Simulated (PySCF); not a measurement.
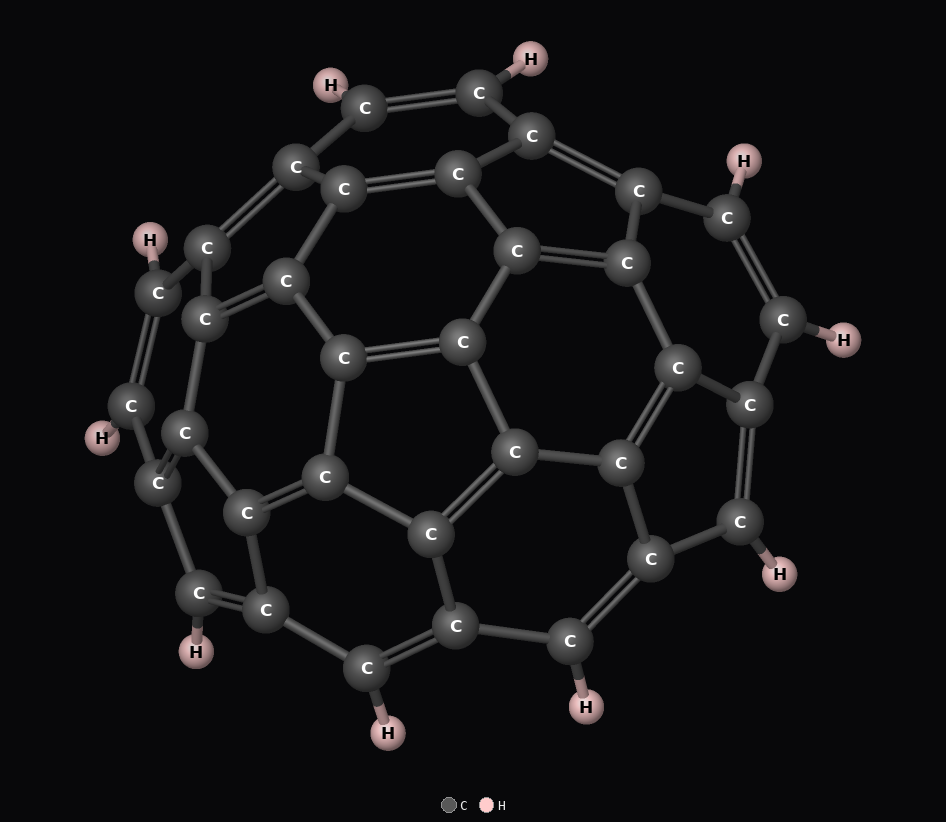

Computed geometry: GFN2-xTB optimisation. No frequency run is at hand to confirm it as a minimum. Method: B3LYP/6-31G*, gas phase (PySCF 2.14.0). Excitations: vertical, Tamm–Dancoff approximation.

Predict the main results.

The species is C₃₄H₁₀ (`c1cc2c3ccc4c5ccc6cc7cc8cc9cc1c1c9c9c8c8c7c6c5c5c4c3c(c21)c9c85`).
- dipole moment: 4.63 D
- HOMO energy (Kohn–Sham orbital): −4.78 eV
- LUMO energy (Kohn–Sham orbital): −3.02 eV
- HOMO–LUMO gap: 1.76 eV
- mean static polarisability: 376.9 bohr³
- lowest vertical singlet excitation: 1.69 eV
- its oscillator strength: 0.073
- brightest of the 6 lowest singlets: 2.25 eV
- its oscillator strength: 0.09

Time and hardware: the PySCF run behind this (44 atoms in its input) needed 3.4 min on 2 threads of Arm Neoverse V2, with a peak memory of 1.6 GiB. The host was shared with other jobs, which can slow a run.
